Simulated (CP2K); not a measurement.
**GFN1-xTB run of CH4BClO (SMILES COBCl)**

What is the energy change on altering one bond length of CH4BClO at GFN1-xTB? 

Program for the calculation: CP2K 2026.2.

3 further runs of the same task are left out: 1 that didn't finish, 2 set aside as unsound or not needed.

## Step 1: Starting point

The species is CH4BClO (8 atoms), meant as a singlet with charge 0. SMILES: `COBCl`. The coordinates come from a PBE0-D4/def2-TZVP relaxation. This is one conformer, not always the lowest.

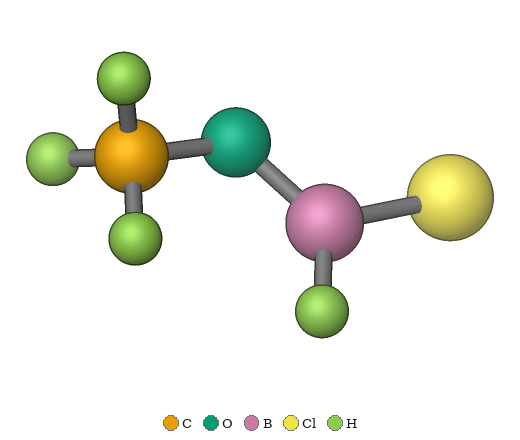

Viewed from a chosen angle; carbon amber, oxygen teal, boron pink, chlorine yellow, hydrogen green.

## Step 2: A single-point energy at GFN1-xTB

run.inp

```
&GLOBAL
 PROJECT run
 RUN_TYPE ENERGY
 PRINT_LEVEL MEDIUM
&END GLOBAL
&FORCE_EVAL
 METHOD QUICKSTEP
 &DFT
  &QS
   METHOD XTB
   EPS_DEFAULT 1.0E-10
   &XTB
    GFN_TYPE 1
    CHECK_ATOMIC_CHARGES F
   &END XTB
  &END QS
  &POISSON
   PERIODIC NONE
   POISSON_SOLVER ANALYTIC
  &END POISSON
  &SCF
   SCF_GUESS ATOMIC
   EPS_SCF 1.0E-07
   MAX_SCF 40
   &OT
    MINIMIZER DIIS
    PRECONDITIONER FULL_SINGLE_INVERSE
   &END OT
   &OUTER_SCF
    EPS_SCF 1.0E-07
    MAX_SCF 10
   &END OUTER_SCF
  &END SCF
  &PRINT
   &MOMENTS
    PERIODIC F
    REFERENCE COM
    MAX_MOMENT 1
   &END MOMENTS
   &MO_CUBES
    NLUMO 1
    NHOMO -1
    WRITE_CUBE F
   &END MO_CUBES
   &HIRSHFELD OFF
   &END HIRSHFELD
  &END PRINT
 &END DFT
 &SUBSYS
  &CELL
   ABC 13.7 16.6 13.9
   PERIODIC NONE
  &END CELL
  &COORD
   SCALED T
   C    0.48994526   0.59958133   0.47841007
   O    0.49128102   0.52139458   0.43771942
   B    0.46368978   0.45668976   0.48770504
   Cl   0.46803285   0.36237048   0.43076259
   H    0.44180657   0.63762952   0.43545324
   H    0.46432482   0.59838855   0.55285612
   H    0.56370438   0.62427410   0.47590647
   H    0.43629562   0.46049096   0.56923741
  &END COORD
 &END SUBSYS
&END FORCE_EVAL
```

Command:

```
$ OMP_NUM_THREADS=1 cp2k.psmp -i run.inp > run.out 2>&1
```

The log of the run:

```text
CP2K| version string:                                       CP2K version 2026.2
[...]
 GLOBAL| Method name                                                        CP2K
[...]
 GLOBAL| Run type                                                         ENERGY
[...]
                             - Atoms:                                          8
[...]
                             - Spherical basis functions:                     29
[...]
 Number of electrons:                                                         24
[...]
     1 OT DIIS     0.80E-01    0.0     0.10479065       -14.5791230619 -1.46E+01
[...]
    14 OT DIIS     0.80E-01    0.0     0.00000005       -14.6887423810 -3.73E-13
  *** SCF run converged in    14 steps ***
[...]
 TB_DIPOLE| Moment [Debye]         -0.17135322       2.57367007       1.52032012
 TB_DIPOLE| Derivative [a.u.]       0.00000000       0.00000000       0.00000000
[...]
 ENERGY| Total FORCE_EVAL ( QS ) energy [hartree]            -14.688742381004415
[...]
```

Wall time 0.46 s (1 thread of Arm Neoverse V1, shared host).

## Step 3: The distorted shape, same level

qs.inp

```
&FORCE_EVAL
   METHOD Quickstep
   &DFT
      # Quickstep
      &QS
         METHOD XTB
         EPS_DEFAULT 1.0E-10
         &XTB
            GFN_TYPE 1
            CHECK_ATOMIC_CHARGES F
         &END XTB
      &END QS
      &POISSON
         PERIODIC NONE
         POISSON_SOLVER ANALYTIC
      &END POISSON
      &SCF
         SCF_GUESS ATOMIC
         EPS_SCF 1.0E-07
         MAX_SCF 40
         &OT
            MINIMIZER DIIS
            PRECONDITIONER FULL_SINGLE_INVERSE
         &END OT
         &OUTER_SCF
            EPS_SCF 1.0E-07
            MAX_SCF 10
         &END OUTER_SCF
      &END SCF
      # extra output
      &PRINT
         &MOMENTS
            PERIODIC F
            REFERENCE COM
            MAX_MOMENT 1
         &END MOMENTS
         &MO_CUBES
            NLUMO 1
            NHOMO -1
            WRITE_CUBE F
         &END MO_CUBES
         &HIRSHFELD OFF
         &END HIRSHFELD
      &END PRINT
   &END DFT
   # atoms, cell and kinds
   &SUBSYS
      &CELL
         ABC 13.7 17.5 14.4
         PERIODIC NONE
      &END CELL
      &COORD
         SCALED T
         C    0.48994526   0.62129954   0.49564868
         O    0.49128102   0.54713383   0.45637090
         B    0.46368978   0.48575669   0.50462090
         Cl   0.47063861   0.34260903   0.41667771
         H    0.44180657   0.65739097   0.45418340
         H    0.46432482   0.62016811   0.56750979
         H    0.56370438   0.64472240   0.49323201
         H    0.43629562   0.48936240   0.58332229
      &END COORD
   &END SUBSYS
&END FORCE_EVAL

&GLOBAL
   PROJECT qs
   RUN_TYPE ENERGY
   PRINT_LEVEL MEDIUM
&END GLOBAL
```

Command:

```
$ OMP_NUM_THREADS=1 cp2k.psmp -i qs.inp > qs.out 2>&1
```

The log of the run:

```text
CP2K| version string:                                       CP2K version 2026.2
[...]
 GLOBAL| Method name                                                        CP2K
[...]
 GLOBAL| Run type                                                         ENERGY
[...]
                             - Atoms:                                          8
[...]
                             - Spherical basis functions:                     29
[...]
 Number of electrons:                                                         24
[...]
     1 OT DIIS     0.80E-01    0.0     0.14594520       -14.3734063571 -1.44E+01
[...]
    24 OT DIIS     0.80E-01    0.0     0.00000009       -14.5686397732 -7.83E-13
  *** SCF run converged in    24 steps ***
[...]
 TB_DIPOLE| Moment [Debye]         -0.27434681       7.23213724       3.65641532
 TB_DIPOLE| Derivative [a.u.]       0.00000000       0.00000000       0.00000000
[...]
 ENERGY| Total FORCE_EVAL ( QS ) energy [hartree]            -14.568639773240836
[...]
```

Wall time 0.52 s (1 thread of Arm Neoverse V1, shared host).

## Step 4: What came out

At GFN1-xTB:

| quantity | value |
| --- | --- |
| first shape: total energy | -14.68874 Eh |
| first shape: dipole moment (from atomic charges alone) | 2.99 D |
| first shape: HOMO energy | -12.18 eV |
| first shape: dispersion energy | -5.21 kJ/mol |
| distorted shape: total energy | -14.56864 Eh |
| distorted shape: dipole moment (from atomic charges alone) | 8.11 D |
| distorted shape: HOMO energy | -11.62 eV |
| distorted shape: dispersion energy | -5.10 kJ/mol |
| energy change with the B3–Cl4 bond stretched from 1.755 to 2.809 Å | 3.268 eV |

In words: With the B3–Cl4 bond stretched from 1.755 to 2.809 Å the energy rises by 3.27 eV (75 kcal/mol). The first shape isn't relaxed at this level, so the change isn't measured from a minimum. The dipole (first shape) comes from point charges on the atoms alone, without atomic dipoles, so it is partial. The dipole (distorted shape) comes from point charges on the atoms alone, without atomic dipoles, so it is partial.
